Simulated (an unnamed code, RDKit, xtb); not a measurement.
# C6H7ClFN: which of the isomers drawn lies lowest?, part 2 of 2

A sample of isomers of C6H7ClFN is drawn. Aim: find which of them has the lowest free energy at 298.15 K, then its properties. The sample is small against all isomers, and the most stable one of this formula need not be in it.

xtb, the unnamed code and PySCF; isolated molecules.

**10. c734a at MP2/def2-TZVPP**

input.yaml reads:

```yaml
crystal:
  periodic: [false, false, false]
  atoms:
    - {symbol: C, position_ang: [0.383932, -2.914450, 0.010388]}
    - {symbol: C, position_ang: [0.221078, -1.610521, 0.771698]}
    - {symbol: C, position_ang: [0.348907, 0.352948, -0.781009]}
    - {symbol: C, position_ang: [-0.567398, 1.117049, -1.465091]}
    - {symbol: C, position_ang: [-1.874459, 0.680966, -1.148586]}
    - {symbol: C, position_ang: [-1.694028, -0.360349, -0.260096]}
    - {symbol: Cl, position_ang: [-2.874506, -1.335868, 0.504448]}
    - {symbol: F, position_ang: [-0.274687, 2.115637, -2.286964]}
    - {symbol: "N", position_ang: [-0.363730, -0.555183, -0.029746]}
    - {symbol: H, position_ang: [0.849407, -3.676924, 0.652617]}
    - {symbol: H, position_ang: [-0.593951, -3.294502, -0.319516]}
    - {symbol: H, position_ang: [1.017954, -2.775658, -0.877804]}
    - {symbol: H, position_ang: [1.190796, -1.241156, 1.136487]}
    - {symbol: H, position_ang: [-0.419450, -1.755514, 1.654155]}
    - {symbol: H, position_ang: [1.434255, 0.389390, -0.762097]}
    - {symbol: H, position_ang: [-2.818072, 1.076888, -1.511969]}
basis:
  gaussian:
    orbitals: def2-TZVPP
correlation:
  method: mp2
  frozen_orbitals: {F: 1, "N": 1, H: 0, Cl: 5, C: 1}
```

On the command line:

```bash
$ dft run input.yaml --threads 4 --pin off --max-ram 7830MiB --events-out events.jsonl --progress --plain --runs-dir runs
```

Standard output:

```text
Warning: RAYON_NUM_THREADS=4 ignored (pool sized by the plan → 4); use --threads N
Functional definition: HF
  name "HF"
  exchange = exact_x
  correlation = 0
2369 factors; integrals over basis functions are off by at most 8.9e-4 eV
mean field evaluation 1: about -22982.5678 eV, gradient 4.3e1 eV
mean field evaluation 2: about -22983.1056 eV, gradient 4.3e1 eV
mean field evaluation 4: about -22987.9653 eV, gradient 5.2e0 eV
mean field evaluation 8: about -22988.0545 eV, gradient 4.1e-1 eV
mean field evaluation 16: about -22988.0558 eV, gradient 2.0e-6 eV
mean field -22988.05583703 eV, -844.7954701469 hartree, gradient 2.0e-6 eV, S^2 0.000000; 0 other end points of the search recorded, 0 dependent functions left out
13 core orbitals not correlated: weight in the atoms' cores, before any rotation towards them, 1.000 or more for the frozen orbitals, at most 0.000 for the correlated occupied ones
reference -22988.05583703 eV, -844.7954701469 hartree; 25, 25 occupied and 350, 350 virtual orbitals, 2369 factors
second order -44.04190219 eV of doubles, -0.00000000 eV of singles
Total energy: -23032.09773922 eV, -846.4139801997 hartree
```

Wall time 17 s (4 threads of Arm Neoverse V1, shared host); peak memory 1.7 GiB.

**11. c896a at CCSD(T)/def2-SVP**

input.yaml reads:

```yaml
crystal:
  periodic: [false, false, false]
  atoms:
    - {symbol: C, position_ang: [-1.242725, -1.877089, 2.177438]}
    - {symbol: C, position_ang: [-0.795449, -1.426777, 0.826407]}
    - {symbol: C, position_ang: [0.647673, -1.006382, 0.679089]}
    - {symbol: C, position_ang: [0.900689, 0.320830, 1.236062]}
    - {symbol: C, position_ang: [-1.613574, -1.393006, -0.232461]}
    - {symbol: C, position_ang: [-1.294482, -0.915373, -1.604798]}
    - {symbol: Cl, position_ang: [-0.440066, -2.157039, -2.587935]}
    - {symbol: F, position_ang: [-2.874999, -1.824563, -0.114409]}
    - {symbol: N, position_ang: [1.077343, 1.375933, 1.677233]}
    - {symbol: H, position_ang: [-1.047052, -1.092684, 2.927349]}
    - {symbol: H, position_ang: [-0.684852, -2.773692, 2.495330]}
    - {symbol: H, position_ang: [-2.313545, -2.111934, 2.189475]}
    - {symbol: H, position_ang: [1.292270, -1.726231, 1.211678]}
    - {symbol: H, position_ang: [0.978394, -1.027375, -0.370039]}
    - {symbol: H, position_ang: [-2.227928, -0.670893, -2.126585]}
    - {symbol: H, position_ang: [-0.654382, -0.025251, -1.590177]}
basis:
  gaussian:
    orbitals: def2-SVP
correlation:
  method: ccsd_t
  frozen_orbitals: {F: 1, "N": 1, H: 0, Cl: 5, C: 1}
```

On the command line:

```bash
$ dft run input.yaml --threads 4 --pin off --max-ram 7830MiB --events-out events.jsonl --progress --plain --runs-dir runs
```

Standard output (excerpt; [...] marks lines left out):

```text
Warning: RAYON_NUM_THREADS=4 ignored (pool sized by the plan → 4); use --threads N
[... 2 set-up lines as earlier in the session ...]
[...]
1671 factors; integrals over basis functions are off by at most 1.6e-3 eV
[...]
mean field -22971.78809853 eV, -844.1976417839 hartree, gradient 1.3e-6 eV, S^2 0.000000; 0 other end points of the search recorded, 0 dependent functions left out; unrestricted orbitals would lower it
13 core orbitals not correlated: weight in the atoms' cores, before any rotation towards them, 1.000 or more for the frozen orbitals, at most 0.000 for the correlated occupied ones
reference -22971.78809853 eV, -844.1976417839 hartree; 25, 25 occupied and 127, 127 virtual orbitals, 1671 factors
second order -34.74237171 eV of doubles, -0.00000000 eV of singles
cycle   1  -35.32743178 eV  change   -5.9e-1 eV  update   1.4e-1
[...]
cycle   9  -36.49701541 eV  change   -2.8e-5 eV  update   3.5e-5
perturbative correction -1.24824653 eV, -0.0458722138 hartree
Total energy: -23009.53336047 eV, -845.5847545753 hartree
```

Wall time 85 s (4 threads of Arm Neoverse V1, shared host); peak memory 2 GiB.

For c896a, c422a the log finds that unrestricted Hartree-Fock orbitals lie lower, a sign to watch the closed-shell reference there.

**12. Putting it together**

Energies in kcal/mol from c422a; G adds the thermal terms to the CCSD(T)/def2-SVP + MP2/def2-TZVPP - MP2/def2-SVP energy. The columns left of the relaxed level are at the tight-binding geometries.

| label | SMILES | spin | GFN2-xTB | HF/STO-3G | r2SCAN-D4/def2-SVP | PBE0-D3(BJ)/def2-SVP | HF/def2-SVP | MP2/def2-SVP | CCSD(T)/def2-SVP + MP2/def2-TZVPP - MP2/def2-SVP | G | share at equilibrium | T1 |
| --- | --- | --- | --- | --- | --- | --- | --- | --- | --- | --- | --- | --- |
| c422a | C/C(CCl)=C(\C#N)CF | singlet | 0.0 | 0.0 | 0.0 | 0.0 | 0.0 | 0.0 | 0.0 | 0.0 | 39.7 % | 0.012 |
| c734a | CCn1cc(F)cc1Cl | singlet | -42.7 | -16.0 | -17.6 | -19.9 | -1.8 | -8.8 | -3.2 | 0.1 | 36.0 % | 0.010 |
| c896a | C/C(CC#N)=C(\F)CCl | singlet | -0.9 | -3.2 | -0.1 | -1.1 | -0.3 | 0.1 | 0.2 | 0.3 | 24.3 % | 0.011 |

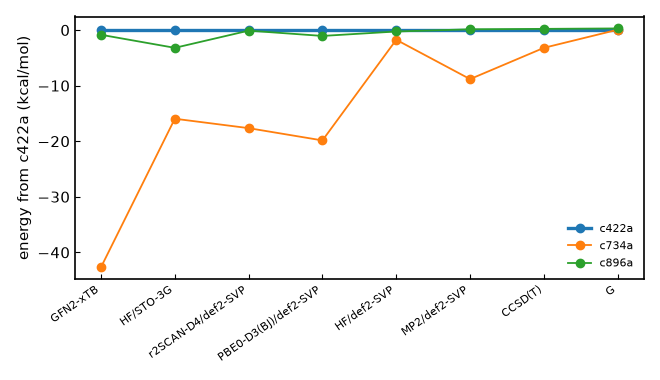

The finalists at each level, measured from c422a.

Lowest found: c422a, `C/C(CCl)=C(\C#N)CF`, a singlet. Bond lengths: C1–C2 1.490 Å, C2–C3 1.498 Å, C2–C4 1.354 Å, C4–C5 1.429 Å, C4–C6 1.511 Å, C3–Cl7 1.798 Å, C6–F8 1.376 Å, C5–N9 1.161 Å, C1–H10 1.103 Å, C1–H11 1.102 Å, C1–H12 1.097 Å, C3–H13 1.098 Å, C3–H14 1.094 Å, C6–H15 1.100 Å, C6–H16 1.103 Å. Some angles: C1–C2–C3 116.2°, C1–C2–C4 123.8°, C3–C2–C4 119.9°, C2–C3–Cl7 109.6°, C2–C4–C5 120.3°, C2–C4–C6 123.0°, C5–C4–C6 116.7°, C4–C5–N9 178.3°, C4–C6–F8 111.3°, C2–C1–H10 110.3°.

```xyz
16

C     1.7906   -0.4794   -0.1994
C     0.3183   -0.6808   -0.0884
C    -0.1701   -2.0891   -0.2402
C    -0.5622    0.3161    0.1680
C    -0.1049    1.6617    0.3177
C    -2.0475    0.0834    0.3199
Cl    0.0850   -2.9840    1.2982
F    -2.6073   -0.3549   -0.8580
N     0.2373    2.7624    0.4540
H     2.1372   -0.7464   -1.2115
H     2.3019   -1.1569    0.5034
H     2.0927    0.5533    0.0146
H     0.4016   -2.6200   -1.0132
H    -1.2342   -2.1459   -0.4892
H    -2.5506    1.0132    0.6229
H    -2.2283   -0.6837    1.0912
```

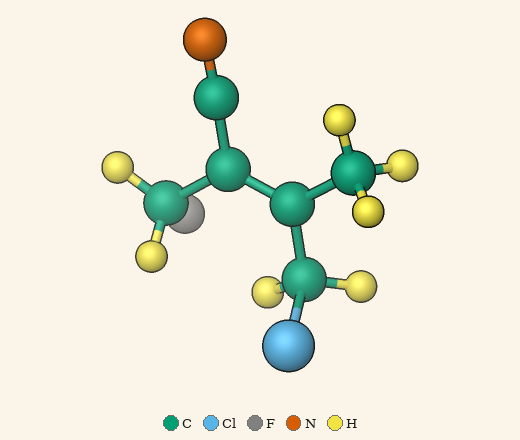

The lowest structure found, seen from a chosen angle (carbon teal, chlorine blue, fluorine grey, nitrogen orange, hydrogen yellow).

**13. Results**

The summary covers parts 1 to 2.

```
                                 quantity                                                                    value
                   lowest structure found                                              C/C(CCl)=C(\C#N)CF, singlet
                            next finalist                        CCn1cc(F)cc1Cl, singlet, 0.1 kcal/mol higher in G
share at equilibrium, among the finalists                                                                   39.7 %
                                   funnel  23 starts, 23 minima at GFN2-xTB, 7 screening runs, 3 relaxed, 3 ranked
```

In words: `C/C(CCl)=C(\C#N)CF` comes out lowest. Its margin of 0.1 kcal/mol is inside the likely error of CCSD(T)/def2-SVP + MP2/def2-TZVPP - MP2/def2-SVP with harmonic terms (about 1.5 kcal/mol), so the order of the first two is not settled. The thermal terms turn the order: in electronic energy alone `CCn1cc(F)cc1Cl` is lowest. They come from GFN2-xTB, so the order rests on a rough term. With modes this soft, harmonic terms can't settle so small a difference. GFN2-xTB, HF/STO-3G, r2SCAN-D4/def2-SVP, PBE0-D3(BJ)/def2-SVP, HF/def2-SVP and MP2/def2-SVP favour the singlet CCn1cc(F)cc1Cl. The search is not exhaustive (a finite list of starts, one conformer a finalist), so a lower isomer can't be ruled out. Only 9 drawn patterns were tried, so whole families of isomers are missing, and the result ranks this sample alone.
